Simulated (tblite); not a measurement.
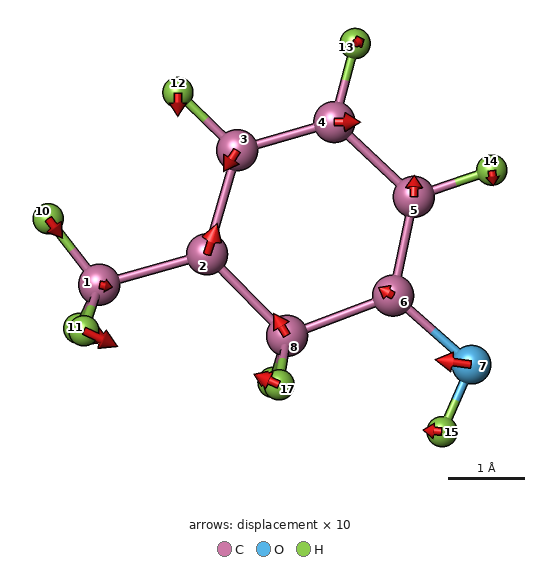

This is a relaxation of C7H9O (multiplicity 2). The starting structure is drawn; red arrows show the displacements, 10 times their true length. The two geometries are superimposed by the best rigid fit.

A ball-and-stick model, seen face on.

Method: tblite 0.8.0, GFN2-xTB geometry optimisation, gas phase. 

Question: What happened in the run?

Answer: After 24 geometry steps the energy has fallen by 0.232 eV. The largest move after the best rigid fit is that of an H atom, 0.052 Å. Largest moves by element: H 0.052 Å, O 0.050 Å, C 0.046 Å. Some distances before and after: C–C 1.437 → 1.358 Å, C–C 1.342 → 1.402 Å, C–C 1.447 → 1.401 Å, C–C 1.338 → 1.360 Å. Among the angles between lasting bonds that change: C–C–C 118.8° → 115.9°, C–C–H 117.9° → 120.4°, C–O–H 107.7° → 110.1°. Cost: 0.21 s on 1 thread of Arm Neoverse N1, on a shared host.
